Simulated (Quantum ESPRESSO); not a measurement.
# F-CC-F chair, 1 layer: a series in the field along the normal, part 3 of 4

Aim: how the results for F-CC-F chair, 1 layer change with the field along the normal.

Quantum ESPRESSO 7.5; plane-wave DFT, PBE, GBRV ultrasoft pseudopotentials.

So far. Step 2 (Relaxing cell and ions of the reference):  The last row is no step: it is a fresh SCF in the final cell with a new plane-wave basis, -1 meV from the row before.

## 5. Band structure, 0 V/Å

Bands along a path place the edges.

Input file m0.bands.in:

```
&control
  prefix = 'm0.bands'
  outdir = './out'
  pseudo_dir = './pseudo'
  calculation = 'bands'
  tefield = .true.
  dipfield = .true.
/
&system
  ibrav = 0
  nat = 4
  ntyp = 2
  ecutwfc = 40
  ecutrho = 200
  occupations = 'smearing'
  smearing = 'fd'
  degauss = 0.002
  edir = 3
  emaxpos = 0.97
  eopreg = 0.04
  eamp = 0.0
  nbnd = 17
/
&electrons
  conv_thr = 1e-07
  mixing_beta = 0.4
  electron_maxstep = 120
  mixing_mode = 'local-TF'
/
ATOMIC_SPECIES
  F   18.9984  f_pbe_v1.4.uspp.F.UPF
  C   12.0110  c_pbe_v1.2.uspp.F.UPF
CELL_PARAMETERS angstrom
  2.59802602700000 0.00000000000000 0.00000000000000
  -1.29901301400000 2.24995653900000 0.00000000000000
  0.00000000000000 0.00000000000000 20.16666666700000
ATOMIC_POSITIONS crystal
  F   0.666666666700 0.333333333300 0.419481386700
  C   0.666666666700 0.333333333300 0.487883030800
  C   0.333333333300 0.666666666700 0.512116969200
  F   0.333333333300 0.666666666700 0.580518613300
K_POINTS crystal_b
4
  0.0000000000 0.0000000000 0.0000000000 10
  0.5000000000 0.0000000000 0.0000000000 10
  0.3333333333 0.3333333333 0.0000000000 10
  0.0000000000 0.0000000000 0.0000000000 1
```

Started as:

```console
$ cp -r out/m0.scf.save out/m0.bands.save
$ cp out/m0.scf.xml out/m0.bands.xml
$ OMP_NUM_THREADS=1 mpirun -n 4 pw.x -nk 4 -in m0.bands.in > m0.bands.out
```

Log:

```text
[banner, memory and clock lines left out]
Program PWSCF v.7.5 starts

          URL

     Presently no symmetry can be used with electric field

     Atomic positions and unit cell read from directory:
     ./out/m0.bands.save/

     G-vector sticks info

     bravais-lattice index     =            0
     lattice parameter (alat)  =       4.9096  a.u.
     unit-cell volume          =     795.5150 (a.u.)^3
     number of atoms/cell      =            4
     number of atomic types    =            2
     number of electrons       =        22.00
     number of Kohn-Sham states=           17
     kinetic-energy cutoff     =      40.0000  Ry
     charge density cutoff     =     200.0000  Ry
     Exchange-correlation= SLA  PW   PBE  PBE
                           (   1   4   3   4   0   0   0)

     celldm(1)=   4.909558  celldm(2)=   0.000000  celldm(3)=   0.000000
     celldm(4)=   0.000000  celldm(5)=   0.000000  celldm(6)=   0.000000

     crystal axes: (cart. coord. in units of alat)
               a(1) = (   1.000000   0.000000   0.000000 )
               a(2) = (  -0.500000   0.866025   0.000000 )
               a(3) = (   0.000000   0.000000   7.762304 )

     reciprocal axes: (cart. coord. in units 2 pi/alat)
               b(1) = (  1.000000  0.577350 -0.000000 )
               b(2) = (  0.000000  1.154701  0.000000 )
               b(3) = (  0.000000 -0.000000  0.128828 )

     PseudoPot. # 1 for F  read from file:
     ./pseudo/f_pbe_v1.4.uspp.F.UPF
     Pseudo is Ultrasoft, Zval =  7.0
     Generated by new atomic code, or converted to UPF format
     Using radial grid of  799 points,  4 beta functions with:
                l(1) =   0
                l(2) =   0
                l(3) =   1
                l(4) =   1
     Q(r) pseudized with  8 coefficients,  rinner =    0.950   0.950   0.950

     PseudoPot. # 2 for C  read from file:
     ./pseudo/c_pbe_v1.2.uspp.F.UPF
     Pseudo is Ultrasoft + core correction, Zval =  4.0
     Generated by new atomic code, or converted to UPF format
     Using radial grid of  721 points,  4 beta functions with:
                l(1) =   0
                l(2) =   0
                l(3) =   1
                l(4) =   1
     Q(r) pseudized with  8 coefficients,  rinner =    1.100   1.100   1.100

     atomic species   valence    mass     pseudopotential
     F                 7.00    18.99840     F ( 1.00)
     C                 4.00    12.01100     C ( 1.00)

     No symmetry found

   Cartesian axes

     site n.     atom                  positions (alat units)
         1        F      tau(   1) = (   0.5000000   0.2886751   3.2561419  )
         2        C      tau(   2) = (   0.5000000   0.2886751   3.7870962  )
         3        C      tau(   3) = (  -0.0000000   0.5773503   3.9752074  )
         4        F      tau(   4) = (  -0.0000000   0.5773503   4.5061617  )

     number of k points=    31  Fermi-Dirac smearing, width (Ry)=  0.0020
                       cart. coord. in units 2pi/alat
        k(    1) = (   0.0000000   0.0000000   0.0000000), wk =   0.0645161
        k(    2) = (   0.0500000   0.0288675   0.0000000), wk =   0.0645161
        k(    3) = (   0.1000000   0.0577350   0.0000000), wk =   0.0645161
        k(    4) = (   0.1500000   0.0866025   0.0000000), wk =   0.0645161
        k(    5) = (   0.2000000   0.1154701   0.0000000), wk =   0.0645161
        k(    6) = (   0.2500000   0.1443376   0.0000000), wk =   0.0645161
        k(    7) = (   0.3000000   0.1732051   0.0000000), wk =   0.0645161
        k(    8) = (   0.3500000   0.2020726   0.0000000), wk =   0.0645161
        k(    9) = (   0.4000000   0.2309401   0.0000000), wk =   0.0645161
        k(   10) = (   0.4500000   0.2598076   0.0000000), wk =   0.0645161
        k(   11) = (   0.5000000   0.2886751   0.0000000), wk =   0.0645161
        k(   12) = (   0.4833333   0.3175426   0.0000000), wk =   0.0645161
        k(   13) = (   0.4666667   0.3464102   0.0000000), wk =   0.0645161
        k(   14) = (   0.4500000   0.3752777   0.0000000), wk =   0.0645161
        k(   15) = (   0.4333333   0.4041452   0.0000000), wk =   0.0645161
        k(   16) = (   0.4166667   0.4330127   0.0000000), wk =   0.0645161
        k(   17) = (   0.4000000   0.4618802   0.0000000), wk =   0.0645161
        k(   18) = (   0.3833333   0.4907477   0.0000000), wk =   0.0645161
        k(   19) = (   0.3666667   0.5196152   0.0000000), wk =   0.0645161
        k(   20) = (   0.3500000   0.5484828   0.0000000), wk =   0.0645161
        k(   21) = (   0.3333333   0.5773503   0.0000000), wk =   0.0645161
        k(   22) = (   0.3000000   0.5196152   0.0000000), wk =   0.0645161
        k(   23) = (   0.2666667   0.4618802   0.0000000), wk =   0.0645161
        k(   24) = (   0.2333333   0.4041452   0.0000000), wk =   0.0645161
        k(   25) = (   0.2000000   0.3464102   0.0000000), wk =   0.0645161
        k(   26) = (   0.1666667   0.2886751   0.0000000), wk =   0.0645161
        k(   27) = (   0.1333333   0.2309401   0.0000000), wk =   0.0645161
        k(   28) = (   0.1000000   0.1732051   0.0000000), wk =   0.0645161
        k(   29) = (   0.0666667   0.1154701   0.0000000), wk =   0.0645161
        k(   30) = (   0.0333333   0.0577350   0.0000000), wk =   0.0645161
        k(   31) = (   0.0000000   0.0000000   0.0000000), wk =   0.0645161

     Dense  grid:    37815 G-vectors     FFT dimensions: (  24,  24, 180)

     Smooth grid:    27093 G-vectors     FFT dimensions: (  20,  20, 160)

     The potential is recalculated from file :
     ./out/m0.bands.save/charge-density

     negative rho (up, down):  2.327E-04 0.000E+00

     Adding external electric field

     Computed dipole along edir(3) :
        Dipole                0.0000 Ry au,          0.0000 Debye
        Dipole field          0.0000 Ry au,

        Potential amp.       -0.0000 Ry
        Total length         36.5851 bohr

     Starting wfcs are   16 randomized atomic wfcs +    1 random wfcs

     Band Structure Calculation
     Davidson diagonalization with overlap

     ethr =  4.55E-10,  avg # of iterations = 35.1

     End of band structure calculation

          k = 0.0000 0.0000 0.0000 (  3341 PWs)   bands (ev):

   -29.7326 -29.2296 -20.5523 -13.1509 -10.1574  -8.3940  -8.3940  -7.2133
    -7.2133  -4.2502  -4.2502  -1.1160   3.1342   3.1463   3.1463   3.3727
     3.8003

          k = 0.0500 0.0289 0.0000 (  3341 PWs)   bands (ev):

   -29.7102 -29.2135 -20.5137 -13.1297 -10.1752  -8.5699  -8.4506  -7.2584
    -7.2224  -4.4258  -4.3119  -0.9717   3.1439   3.2351   3.3173   3.4544
     3.8749

          k = 0.1000 0.0577 0.0000 (  3347 PWs)   bands (ev):

   -29.6446 -29.1667 -20.3979 -13.0686 -10.2331  -9.0558  -8.6110  -7.3901
    -7.2505  -4.8707  -4.4747  -0.6228   3.1976   3.4488   3.7087   3.7961
     4.0948

          k = 0.1500 0.0866 0.0000 (  3381 PWs)   bands (ev):

   -29.5406 -29.0930 -20.2054 -12.9757 -10.3613  -9.7377  -8.8512  -7.5899
    -7.2979  -5.4490  -4.6910  -0.2073   3.2726   3.7998   4.1132   4.4517
     4.4995

          k = 0.2000 0.1155 0.0000 (  3387 PWs)   bands (ev):

   -29.4057 -28.9992 -19.9365 -12.8716 -10.8094 -10.2676  -9.1390  -7.8259
    -7.3616  -6.0671  -4.9172   0.1837   3.3812   4.2869   4.6414   4.9355
     5.3284

          k = 0.2500 0.1443 0.0000 (  3379 PWs)   bands (ev):

   -29.2507 -28.8941 -19.5915 -12.8275 -11.6035 -10.4823  -9.4408  -8.0660
    -7.4353  -6.6660  -5.1269   0.5057   3.5344   4.8864   5.2864   5.5248
     6.1844

          k = 0.3000 0.1732 0.0000 (  3368 PWs)   bands (ev):

   -29.0886 -28.7886 -19.1712 -13.1590 -12.0940 -10.6619  -9.7265  -8.2870
    -7.5108  -7.2044  -5.3067   0.7503   3.7234   5.4565   6.0474   6.1576
     6.9782

          k = 0.3500 0.2021 0.0000 (  3388 PWs)   bands (ev):

   -28.9346 -28.6945 -18.6770 -13.9686 -12.1073 -10.8313  -9.9717  -8.4756
    -7.6507  -7.5797  -5.4503   0.9312   3.9226   5.4940   6.8862   6.9675
     7.6124

          k = 0.4000 0.2309 0.0000 (  3394 PWs)   bands (ev):

   -28.8044 -28.6230 -18.1143 -14.8575 -12.0174 -10.9745 -10.1587  -8.6229
    -7.9805  -7.6346  -5.5547   1.0640   4.1110   5.1538   7.9015   7.9900
     8.1187

          k = 0.4500 0.2598 0.0000 (  3396 PWs)   bands (ev):

   -28.7138 -28.5816 -17.5112 -15.6767 -11.9410 -11.0719 -10.2754  -8.7190
    -8.1805  -7.6699  -5.6180   1.1507   4.2855   4.8131   8.4058   9.0636
     9.1249

          k = 0.5000 0.2887 0.0000 (  3416 PWs)   bands (ev):

   -28.6802 -28.5694 -17.1096 -16.1529 -11.9120 -11.1068 -10.3151  -8.7529
    -8.2472  -7.6821  -5.6392   1.1817   4.4110   4.6221   8.5004   9.6957
    10.2302

          k = 0.4833 0.3175 0.0000 (  3398 PWs)   bands (ev):

   -28.6773 -28.5676 -17.0969 -16.1401 -11.9123 -11.1046 -10.3771  -8.7597
    -8.2393  -7.6912  -5.6792   1.2859   4.4374   4.6300   8.4474   9.7043
    10.2523

          k = 0.4667 0.3464 0.0000 (  3423 PWs)   bands (ev):

   -28.6690 -28.5625 -17.0589 -16.1022 -11.9164 -11.0985 -10.5533  -8.7804
    -8.2162  -7.7169  -5.7918   1.5811   4.5203   4.6528   8.3011   9.7165
    10.3183

          k = 0.4500 0.3753 0.0000 (  3419 PWs)   bands (ev):

   -28.6555 -28.5544 -16.9957 -16.0409 -11.9365 -11.0899 -10.8123  -8.8151
    -8.1784  -7.7537  -5.9588   2.0197   4.6719   4.6882   8.0903   9.7041
    10.4276

          k = 0.4333 0.4041 0.0000 (  3419 PWs)   bands (ev):

   -28.6379 -28.5443 -16.9075 -15.9593 -12.0067 -11.0934 -11.0813  -8.8637
    -8.1273  -7.7942  -6.1604   2.5331   4.7316   4.9171   7.8416   9.6415
    10.5787

          k = 0.4167 0.4330 0.0000 (  3437 PWs)   bands (ev):

   -28.6170 -28.5332 -16.7945 -15.8632 -12.1925 -11.3010 -11.0763  -8.9236
    -8.0647  -7.8309  -6.3798   3.0403   4.7762   5.2929   7.5773   9.5172
    10.7686

          k = 0.4000 0.4619 0.0000 (  3443 PWs)   bands (ev):

   -28.5942 -28.5225 -16.6570 -15.7627 -12.5127 -11.3845 -11.0788  -8.9896
    -7.9931  -7.8577  -6.6029   3.4736   4.8117   5.8253   7.3171   9.3353
    10.9905

          k = 0.3833 0.4907 0.0000 (  3441 PWs)   bands (ev):

   -28.5710 -28.5137 -16.4954 -15.6763 -12.8881 -11.3872 -11.0931  -9.0538
    -7.9176  -7.8709  -6.8163   3.8146   4.8232   6.4893   7.0822   9.1082
    11.2257

          k = 0.3667 0.5196 0.0000 (  3449 PWs)   bands (ev):

   -28.5492 -28.5085 -16.3099 -15.6363 -13.2309 -11.3519 -11.1225  -9.1075
    -7.8687  -7.8481  -7.0029   4.0860   4.7907   6.8958   7.2069   8.8511
    11.4099

          k = 0.3500 0.5485 0.0000 (  3455 PWs)   bands (ev):

   -28.5302 -28.5087 -16.1010 -15.6890 -13.4666 -11.2974 -11.1689  -9.1431
    -7.8504  -7.8049  -7.1366   4.3167   4.6946   6.7791   7.8637   8.5783
    11.4173

          k = 0.3333 0.5774 0.0000 (  3441 PWs)   bands (ev):

   -28.5160 -28.5160 -15.8691 -15.8691 -13.5468 -11.2316 -11.2316  -9.1556
    -7.8160  -7.8160  -7.1847   4.5264   4.5264   6.7413   8.3027   8.3027
    11.3625

          k = 0.3000 0.5196 0.0000 (  3447 PWs)   bands (ev):

   -28.5578 -28.5075 -16.5236 -15.3374 -13.3037 -11.3936 -11.0776  -9.1040
    -7.9648  -7.7001  -7.0481   4.0110   4.9200   6.8513   7.7882   8.1623
    10.9007

          k = 0.2667 0.4619 0.0000 (  3425 PWs)   bands (ev):

   -28.6424 -28.5330 -17.3036 -14.7196 -12.7827 -11.5786 -10.8934  -8.9497
    -8.0969  -7.5260  -6.7791   3.3633   5.2946   6.9406   7.3276   7.5006
     9.4134

          k = 0.2333 0.4041 0.0000 (  3409 PWs)   bands (ev):

   -28.7710 -28.5955 -18.0485 -14.0298 -12.1673 -11.7555 -10.6628  -8.6951
    -8.1374  -7.3015  -6.4610   2.6706   5.5622   6.4877   6.6108   7.6697
     8.0364

          k = 0.2000 0.3464 0.0000 (  3399 PWs)   bands (ev):

   -28.9360 -28.6909 -18.7089 -13.3264 -11.8613 -11.5583 -10.3628  -8.3555
    -8.0881  -7.0270  -6.1101   1.9774   5.2405   6.1022   6.1200   6.9156
     6.9290

          k = 0.1667 0.2887 0.0000 (  3387 PWs)   bands (ev):

   -29.1223 -28.8086 -19.2709 -12.8527 -11.6560 -11.0385  -9.9767  -7.9810
    -7.9675  -6.6795  -5.7286   1.3061   4.5775   5.4801   5.4860   6.0596
     6.0865

          k = 0.1333 0.2309 0.0000 (  3381 PWs)   bands (ev):

   -29.3106 -28.9340 -19.7314 -12.8134 -10.9513 -10.6575  -9.5230  -7.7985
    -7.6522  -6.2178  -5.3233   0.6674   4.0026   4.6894   4.7755   5.3107
     5.3721

          k = 0.1000 0.1732 0.0000 (  3363 PWs)   bands (ev):

   -29.4811 -29.0514 -20.0900 -12.9256 -10.4082 -10.0697  -9.0710  -7.6067
    -7.4227  -5.6387  -4.9207   0.0669   3.5743   4.0346   4.1612   4.6662
     4.6990

          k = 0.0667 0.1155 0.0000 (  3349 PWs)   bands (ev):

   -29.6163 -29.1465 -20.3466 -13.0425 -10.2589  -9.2383  -8.7020  -7.4186
    -7.2889  -5.0136  -4.5716  -0.4827   3.2971   3.5573   3.7036   4.0043
     4.1917

          k = 0.0333 0.0577 0.0000 (  3331 PWs)   bands (ev):

   -29.7028 -29.2082 -20.5008 -13.1227 -10.1812  -8.6253  -8.4709  -7.2710
    -7.2277  -4.4783  -4.3341  -0.9270   3.1570   3.2632   3.3553   3.4899
     3.8996

          k = 0.0000 0.0000 0.0000 (  3341 PWs)   bands (ev):

   -29.7326 -29.2296 -20.5523 -13.1509 -10.1574  -8.3940  -8.3940  -7.2133
    -7.2133  -4.2502  -4.2502  -1.1160   3.1342   3.1463   3.1463   3.3727
     3.8003

     XML data file, pseudopotentials, collected wavefunctions

                                        0.00s GPU  (     286 calls)
```

It took 4.8 s on 4 MPI ranks of Intel Xeon Platinum 8488C (Sapphire Rapids), shared host; peak memory 0.27 GiB; 18 s of CPU time.

Band numbers count within the set of bands kept for display. Electronic bands along the path, in eV, zero at the highest filled level of the SCF mesh; v1 is the highest filled band, c1 the lowest empty one:

| point | v4 | v3 | v2 | v1 | c1 |
| --- | --- | --- | --- | --- | --- |
| Γ | -2.96 | -2.96 | 0.00 | 0.00 | 3.13 |
| M | -4.50 | -4.00 | -3.43 | -1.39 | 5.43 |
| K | -4.91 | -3.57 | -3.57 | -2.93 | 8.78 |
| Γ | -2.96 | -2.96 | 0.00 | 0.00 | 3.13 |

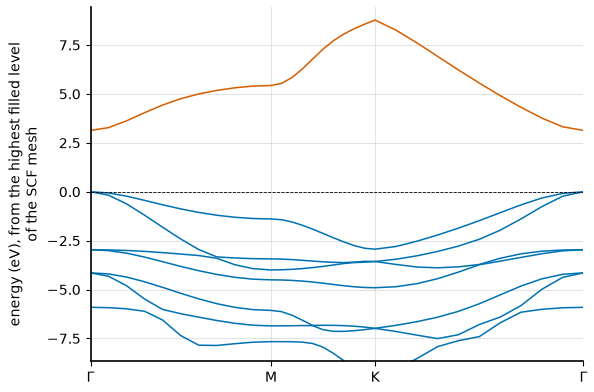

Electronic bands along the path; lines of filled and empty bands in two colours.

Along this path the valence top lies at Γ and the conduction bottom at Γ.

## 6. Ground state, 0.05 V/Å

Input file m1.scf.in:

```
&control
  prefix = 'm1.scf'
  outdir = './out'
  pseudo_dir = './pseudo'
  calculation = 'scf'
  tprnfor = .true.
  tefield = .true.
  dipfield = .true.
/
&system
  ibrav = 0
  nat = 4
  ntyp = 2
  ecutwfc = 40
  ecutrho = 200
  occupations = 'smearing'
  smearing = 'fd'
  degauss = 0.002
  edir = 3
  emaxpos = 0.97
  eopreg = 0.04
  eamp = 0.00097235
  nbnd = 17
/
&electrons
  conv_thr = 1e-09
  mixing_beta = 0.4
  electron_maxstep = 120
  mixing_mode = 'plain'
  startingpot = 'file'
/
ATOMIC_SPECIES
  F   18.9984  f_pbe_v1.4.uspp.F.UPF
  C   12.0110  c_pbe_v1.2.uspp.F.UPF
CELL_PARAMETERS angstrom
  2.59802602700000 0.00000000000000 0.00000000000000
  -1.29901301400000 2.24995653900000 0.00000000000000
  0.00000000000000 0.00000000000000 20.16666666700000
ATOMIC_POSITIONS crystal
  F   0.666666666700 0.333333333300 0.419481386700
  C   0.666666666700 0.333333333300 0.487883030800
  C   0.333333333300 0.666666666700 0.512116969200
  F   0.333333333300 0.666666666700 0.580518613300
K_POINTS automatic
  12 12 1 0 0 0
```

Started as:

```console
$ cp -r out/m0.scf.save out/m1.scf.save
$ OMP_NUM_THREADS=1 mpirun -n 4 pw.x -nk 4 -in m1.scf.in > m1.scf.out
```

Log:

```text
[banner, memory and clock lines left out]
Program PWSCF v.7.5 starts
[...]
number of electrons       =        22.00
     number of Kohn-Sham states=           17
     kinetic-energy cutoff     =      40.0000  Ry
     charge density cutoff     =     200.0000  Ry
[...]
number of k points=    74  Fermi-Dirac smearing, width (Ry)=  0.0020
[...]
Dense  grid:    37815 G-vectors     FFT dimensions: (  24,  24, 180)
[...]
The initial density is read from file :
[...]
negative rho (up, down):  2.327E-04 0.000E+00
[...]
Starting wfcs are   16 randomized atomic wfcs +    1 random wfcs
[...]
negative rho (up, down):  2.327E-04 0.000E+00
[...]
estimated scf accuracy    <       0.00014867 Ry
[...]
negative rho (up, down):  2.327E-04 0.000E+00
[...]
estimated scf accuracy    <       0.00013175 Ry
[...]
negative rho (up, down):  2.327E-04 0.000E+00
[...]
estimated scf accuracy    <       0.00000015 Ry
[...]
negative rho (up, down):  2.327E-04 0.000E+00
[...]
estimated scf accuracy    <       0.00000004 Ry
[...]
negative rho (up, down):  2.327E-04 0.000E+00
[...]
Computed dipole along edir(3) :
        Dipole                0.0106 Ry au,          0.0269 Debye
        Dipole field          0.0002 Ry au,
        E field amplitude [Ha a.u.]:  9.7235E-04
        Potential amp.        0.0589 Ry
        Total length         36.5851 bohr
[...]
the Fermi energy is    -2.6714 ev
!    total energy              =    -120.13046670 Ry
     estimated scf accuracy    <          8.5E-10 Ry
     smearing contrib. (-TS)   =       0.00000000 Ry
     internal energy E=F+TS    =    -120.13046670 Ry
[...]
one-electron contribution =   -1124.19285346 Ry
     hartree contribution      =     567.60680604 Ry
     xc contribution           =     -25.86915688 Ry
     ewald contribution        =     462.32475643 Ry
     electric field correction =      -0.00001883 Ry
     convergence has been achieved in   5 iterations
     negative rho (up, down):  2.327E-04 0.000E+00
[...]
Total force =     0.002153     Total SCF correction =     0.000041
[...]
```

It took 9.5 s on 4 MPI ranks; peak memory 0.35 GiB; 37 s of CPU time.

Numbers from this step:

```
free energy                          : -1634.4583 eV
Fermi energy                         : -2.671 eV
dipole along the normal              : 0.005600 e·Å
valence top, on the run's zero       : -4.242 eV
conduction bottom, on the run's zero : -1.108 eV
```

(Part 3 of 4 ends here.)

[Logs are printed without paths, hosts, clocks, repeated set-up lines and the standing remarks that a program may print on its own settings, such as how far it seeks lower states.]

[Hosts, paths, dates, database ids (printed as entryN), source tags and the programs' standing remarks are cut or masked in the printed files.]

[Maps of the electrostatic potential energy from the unnamed code leave out the sawtooth potential of an applied field or a dipole correction, so their vacuum need not be flat; planar profiles and work functions include it.]
